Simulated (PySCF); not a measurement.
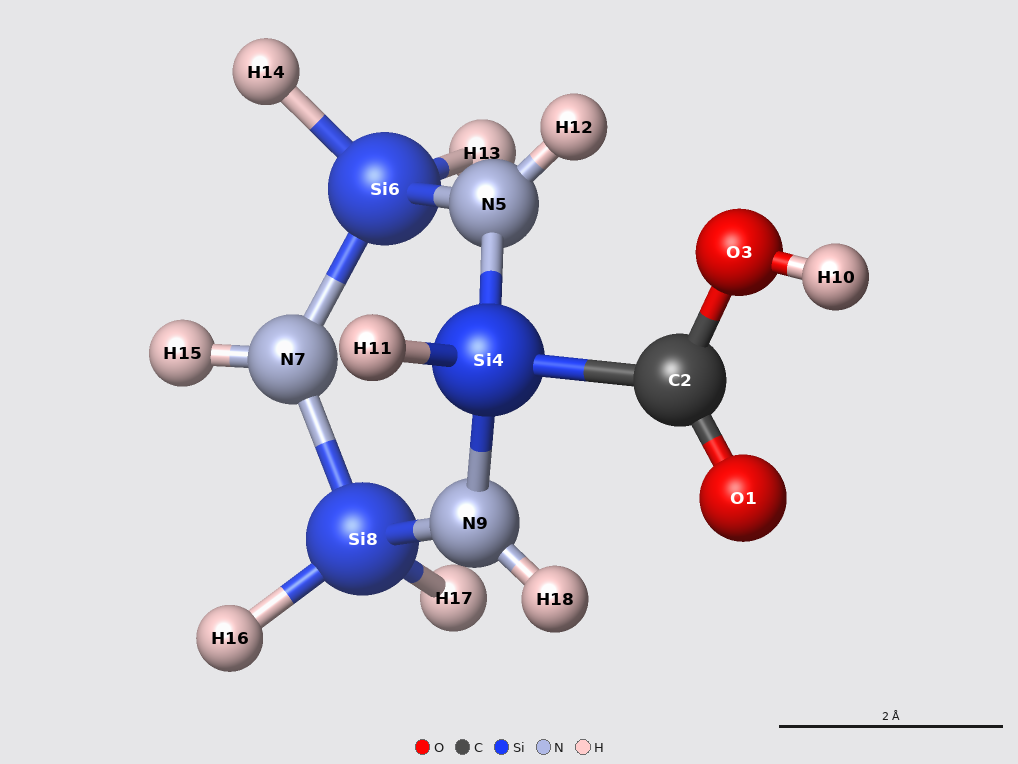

The geometry was computed by an optimisation with PBE0-D3(BJ)/def2-SVP. No frequency run is at hand to confirm it as a minimum.

Give these bond angles: O1–C2–O3, O1–C2–Si4, C2–O3–H10, C2–Si4–N9, C2–Si4–H11, Si4–N9–Si8, N5–Si4–N9, Si6–N7–H15, N7–Si6–H13, N7–Si8–H17, N9–Si4–H11, N9–Si8–H16.

```
     angle  degrees
  O1–C2–O3    122.3
 O1–C2–Si4    122.7
 C2–O3–H10    107.0
 C2–Si4–N9    102.7
C2–Si4–H11    108.4
Si4–N9–Si8    122.9
 N5–Si4–N9    111.6
Si6–N7–H15    115.2
N7–Si6–H13    114.9
N7–Si8–H17    115.0
N9–Si4–H11    113.0
N9–Si8–H16    115.5
```

Time and hardware: the PBE0-D3(BJ)/def2-SVP geometry optimisation behind this (18 atoms in its input) took 3.8 min on one thread (processor not recorded).
